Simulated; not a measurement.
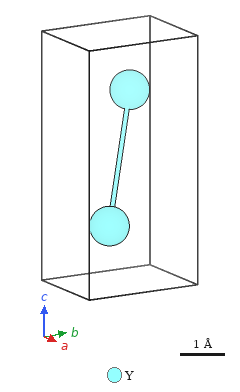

Starting structure of solid Y (built on the hcp type) (coarse preliminary run). The picture is a ball-and-stick view of the cell of the calculation, seen slightly off an axis.

Theory: DFT PBE, scalar-relativistic, plane waves, PAW.

Input file:
```yaml
crystal:
  lattice:
    - [3.65, 0.0, 0.0]
    - [-1.825, 3.1609927238, 0.0]
    - [0.0, 0.0, 5.73415]
  atoms:
    - { symbol: "Y", position: [0.3333333333, 0.6666666667, 0.75] }
    - { symbol: "Y", position: [0.6666666667, 0.3333333333, 0.25] }
basis:
  ecutwfc: 600
  ecutrho_ratio: 5
kpoints:
  mp_grid: { grid: [6, 6, 4] }
hamiltonian:
  xc: pbe
scf:
  occupations: { method: gaussian, width: 0.05 }
output:
  forces: true
  stress: true
  eigenvalues: true
relax:
  f_tol: 0.03
  max_steps: 60
  cell: { stress_tol: 0.3 }
```

### What does the optimiser find from here?

Over 1 accepted move (2 points after the start) the energy falls by 1.8 meV per atom. All forces vanish by symmetry, so only the cell relaxes. The pressure goes from −0.10 to 0.01 GPa. The SCF was repeated once at an unchanged geometry on a basis and grid sized afresh for the cell, which shifted the energy by less than 0.05 meV per atom at most. No atom moves by more than 0.005 Å relative to the cell. The drawn cell changes as follows: a = b 3.650 → 3.667 Å (+0.5 %), c 5.734 → 5.667 Å (−1.2 %); the volume changes by −0.3 %. Among the contacts that change: Y1–Y2 3.558 → 3.537 Å, Y1–Y1 3.650 → 3.667 Å. The space group stays P6_3/mmc (No. 194).

Final geometry:

```
Y
1.0
     3.66668    0.00000    0.00000
    -1.83334    3.17544    0.00000
     0.00000    0.00000    5.66666
Y
2
Direct
  0.33333 0.66667 0.75000
  0.66667 0.33333 0.25000
```

The end point in the same view:

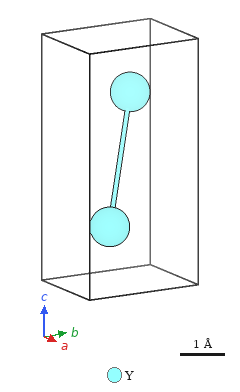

A run of the PBE cell relaxation behind this (2 atoms in its input) took 3.8 s of wall time on 2 threads (processor not recorded). The program was a development build.
